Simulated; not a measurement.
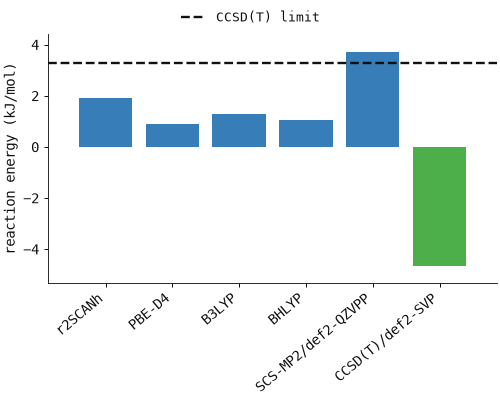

Electronic reaction energy of C₂H₁₀BNSi (BN[SiH](C)C) → C₂H₁₀BNSi (CBN[SiH2]C) (SMILES in brackets) at several levels (functionals in def2-TZVPP unless a basis is named), isolated molecules at PBE0-D4 triple-zeta geometries, minima by their frequencies, no zero-point or thermal terms. The line is frozen-core CCSD(T) at the basis limit (MP2 extrapolated from triple and quadruple zeta, plus CCSD(T) less MP2 in a smaller set). No dispersion term is added to r2SCANh, B3LYP and BHLYP. The distance of SCS-MP2/def2-QZVPP and CCSD(T)/def2-SVP to the limit includes basis error.

Question: What range do the values span, the line included?

Answer: From −4.7 kJ/mol (CCSD(T)/def2-SVP) to 3.7 kJ/mol (SCS-MP2/def2-QZVPP).

Question: Give the values.

Answer:
| level | kJ/mol | less CCSD(T) limit |
| --- | --- | --- |
| r2SCANh | 1.9 | −1.4 |
| PBE-D4 | 0.9 | −2.4 |
| B3LYP | 1.3 | −2.0 |
| BHLYP | 1.1 | −2.2 |
| SCS-MP2/def2-QZVPP | 3.7 | 0.5 |
| CCSD(T)/def2-SVP | −4.7 | −7.9 |
| CCSD(T) limit | 3.3 | 0.0 |

Caveats: one conformer of each flexible molecule.
